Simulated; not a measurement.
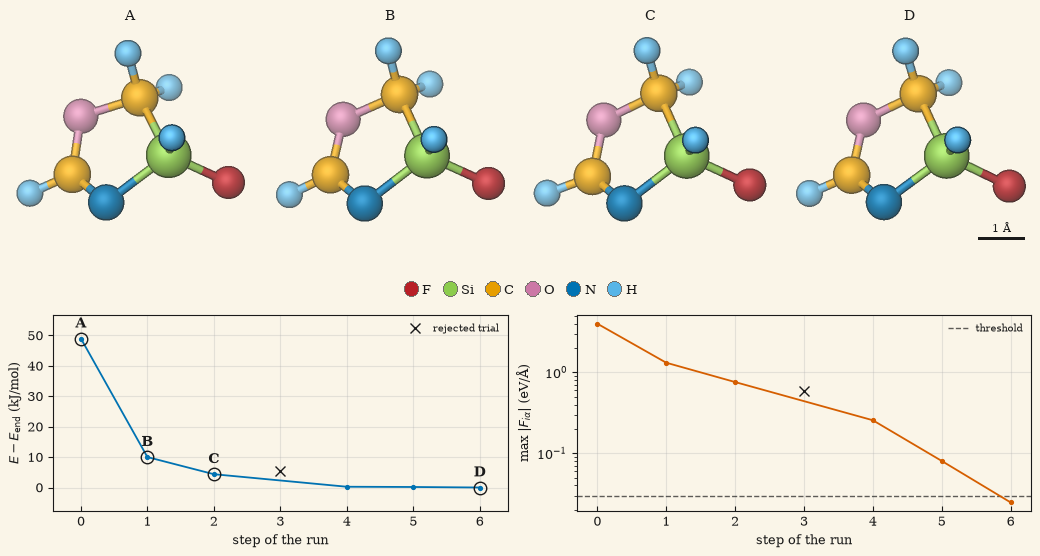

Frames of a relaxation of C$_{2}$H$_{4}$FNOSi (coarse preliminary run), marked on the history of the run. The picture is a ball-and-stick view, seen at a tilt.

The start comes from a force field.

Theory: RKS PBE-D4/def2-SVP. (force threshold 0.03 eV/Å; at most 200 steps)

Describe the path.

The energy falls by 49.0 kJ/mol in 5 accepted moves (6 points after the start). Largest force component: 4 eV/Å at the start, 0.025 eV/Å at the end. The line search rejected the trial step at point 3 of the run, counted from 0. The atom that moves furthest after the best rigid fit is an H atom (0.14 Å). Largest moves by element: H 0.14 Å, O 0.11 Å, F 0.10 Å, C 0.10 Å, N 0.07 Å, Si 0.05 Å. Among the contacts that change: C–Si 1.833 → 1.916 Å, C–H 1.036 → 1.110 Å, F–Si 1.567 → 1.638 Å, C–H 1.152 → 1.110 Å. Bond angles that change, for instance: F–Si–H 114.5° → 106.2°, Si–C–O 110.0° → 102.7°, C–O–C 104.7° → 111.6°. The run took 6.5 s on 4 threads of Intel Xeon 6975P-C (shared host). From step 0 to 1: O and H atoms move most (0.09 Å), energy −39.0 kJ/mol. From step 1 to 2: a C atom moves most (0.08 Å), energy −5.63 kJ/mol. From step 2 to 6: an H atom moves most (0.08 Å), energy −4.37 kJ/mol.

```csv
step,"E − E(0), kJ/mol","largest force component, eV/Å",note
0,0.00,3.9997,
1,-38.97,1.3173,
2,-44.60,0.7598,
3,-43.67,0.5910,rejected
4,-48.72,0.2561,
5,-48.80,0.0805,
6,-48.97,0.0247,
```
